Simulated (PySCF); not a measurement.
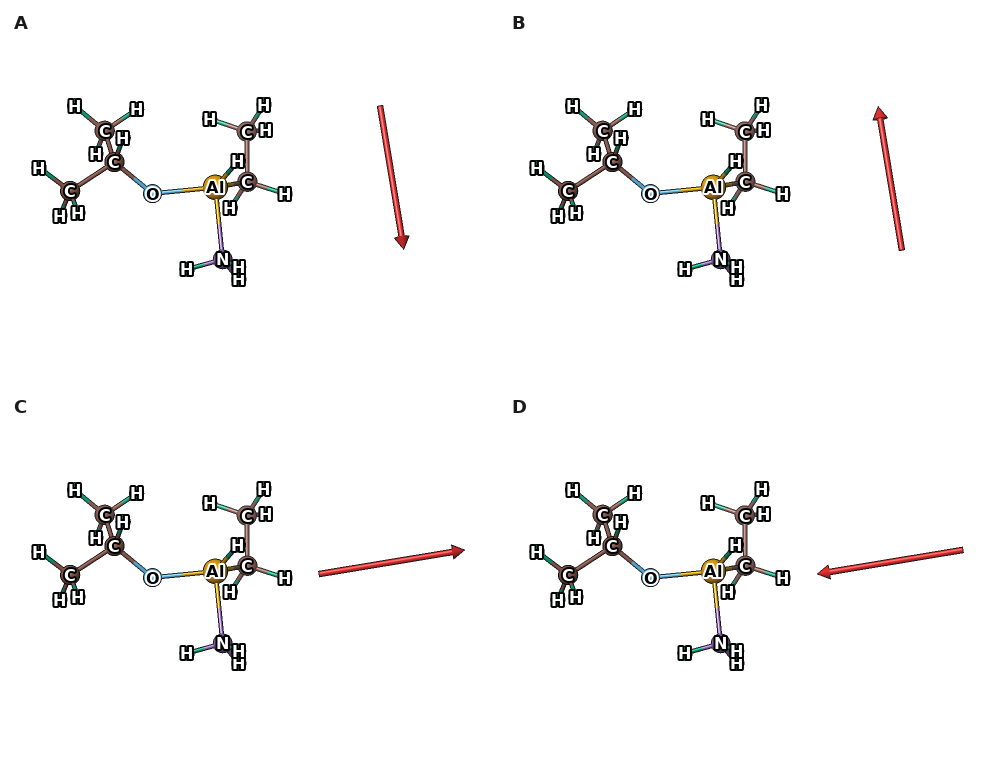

The same molecule four times, each with an arrow. The computed structure is the end point of a PBE0-D3(BJ)/def2-SVP optimisation. No frequency run is at hand to confirm it as a minimum. Method: PBE0/pcSseg-1 in dichloromethane (IEF-PCM) (PySCF 2.14.0).

Question: Which arrow points along the dipole moment, from the negative to the positive end?

Answer: A. The dipole moment is 5.28 D.

The PBE0/pcSseg-1 NMR shielding run behind this (24 atoms in its input) needed 45 s of wall time on one thread (processor not recorded).
